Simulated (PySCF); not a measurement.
The calculation's input:

```
{"job": {"kind": "uv", "xc": "PBE0", "basis": "def2-SVPD", "nstates": 8, "ntriplets": 3}, "charge": 0, "multiplicity": 1}
C      2.117090    -0.057965    -1.573312
O      1.059403    -0.750799    -0.964691
C      0.226446    -0.006459    -0.190801
C     -0.833133    -0.529489     0.473888
C     -1.249629    -1.961533     0.464717
Si    -1.605048     0.966492     1.334952
F     -1.513539     0.898574     2.958180
Si     0.215391     1.862761     0.220747
H      2.672236    -0.791066    -2.157105
H      1.746194     0.730202    -2.236172
H      2.780790     0.389968    -0.826782
H     -2.253498    -2.062775     0.050678
H     -0.560301    -2.556477    -0.131130
H     -1.271471    -2.354924     1.481364
H     -3.038454     1.187816     1.180344
H      1.448937     2.331742     0.871510
H      0.051587     2.715962    -0.966297
```

Run with:

```sh
OMP_NUM_THREADS=1 python probes_run.py task.json out
```

Geometry: GFN2-xTB.

The calculation used PySCF 2.14.0, PBE0/def2-SVPD, SCF density, gas phase.

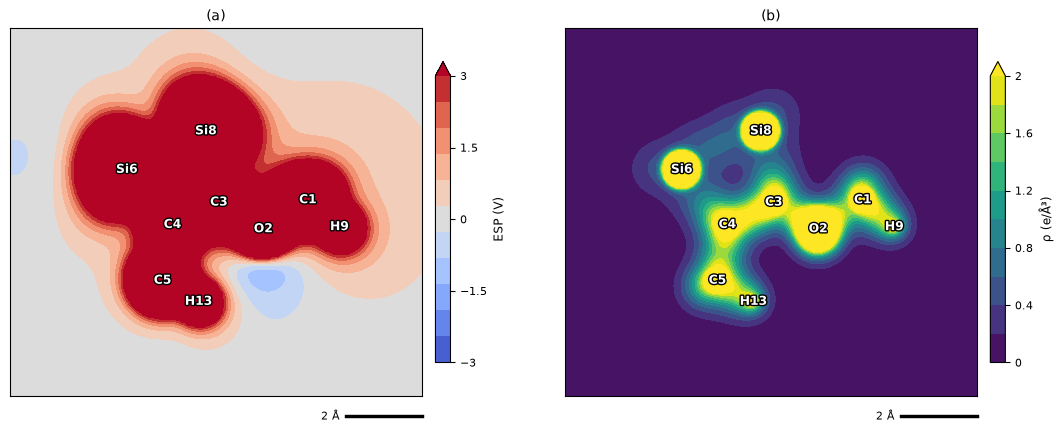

C4H9FOSi2. (a) molecular electrostatic potential; (b) electron density on the plane of atoms C4, Si6 and Si8.

Interpret the plot.

The plane passes through C, O, Si and H nuclei. C–C (1.36 Å): the density is about 2.2 e/Å³ at the midpoint. C–O (1.36 Å): ρ is about 2.3 e/Å³ halfway. C–Si (1.89 Å): the density is about 0.94 e/Å³ at the midpoint. Si–Si (2.31 Å): ρ is about 0.62 e/Å³ halfway. C–H (1.09 Å): ρ is about 2 e/Å³ halfway. Outside the dense part of the molecule the potential is most negative (−1.2 V) near O2.

The TDDFT PBE0/def2-SVPD run behind this (17 atoms in its input) took 1.9 min on one thread of Arm Neoverse N1, with a peak memory of 1.1 GiB. The host was shared with other jobs, which can slow a run.
